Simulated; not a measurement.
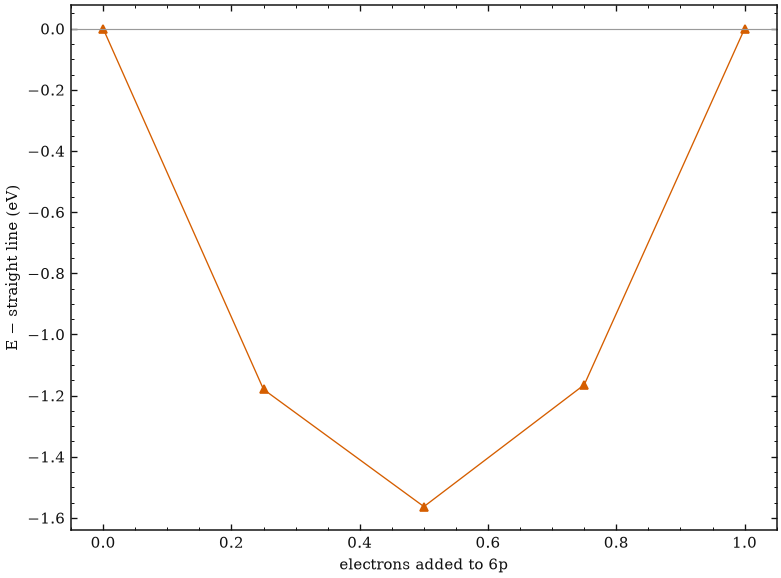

Theory: Dirac Kohn-Sham, BLYP, spin-unpolarised, spherical densities, point nucleus (computed with the in-house radial solver). The occupation of the 6p shell is varied from Lr²⁺ ([Xe] 4f14 5d10 5f14 6s2 6p5 7s2 (open shells shared over both j by 2j + 1)) to Lr⁺ ([Rn] 5f14 7s2), with spherical fractional occupations. The plot shows the total energy less the straight line between the end points.

What does the shape say about the method?

The curve is convex (below the straight line), with the largest deviation among the points computed, −1.56 eV, at 0.5. The end points differ by 45.9 eV, the energy to take the electron out. Convexity is the mark of the delocalisation error, which puts fractional charges too low; for p, d and f shells the spherical spreading of the fraction adds to it. The shell lies under occupied ones, so the straight line is a guide here rather than an exact condition.

Cost: 5 timed runs behind this took 0.22 to 0.26 s of wall time each (median 0.25 s), on one thread (processor not recorded).
